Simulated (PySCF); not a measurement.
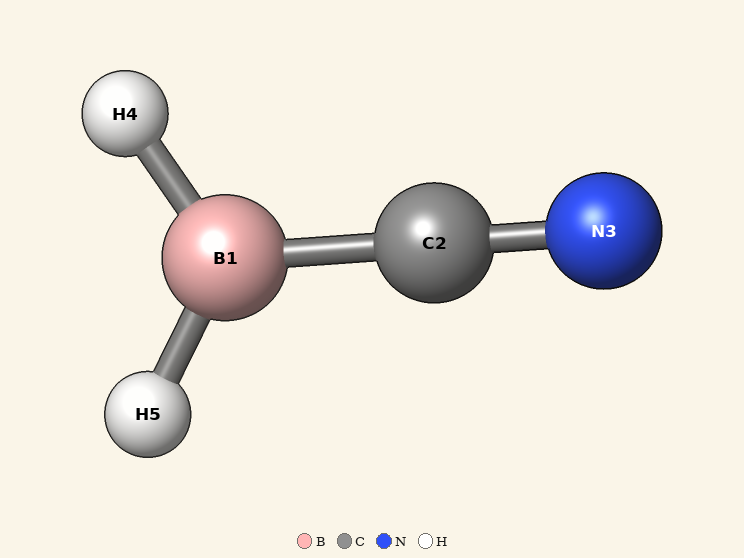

Charge −1, doublet. The geometry was computed by an optimisation with GFN2-xTB. No frequency run is at hand to confirm it as a minimum. Level of theory: UKS B3LYP, pcH-1 on B C H N, non-relativistic (PySCF 2.14.0).

Give the isotropic hyperfine couplings (Fermi-contact term alone) of B1, C2, N3, H4, H5.

| atom | isotope | a_iso (MHz) |
| --- | --- | --- |
| B1 | 11B | 36.7 |
| C2 | 13C | −47.8 |
| N3 | 14N | 9.2 |
| H4 | 1H | −43.6 |
| H5 | 1H | −43.6 |

The geometry is semi-empirical. Around B such bond lengths and angles can be off by a tenth of an ångström or more and by several degrees, and values that hang on the shape move with them.

The PySCF run behind this (5 atoms in its input) took 7.9 s on one thread of Arm Neoverse V2, with a peak memory of 0.3 GiB. The host was shared with other jobs, which can slow a run.
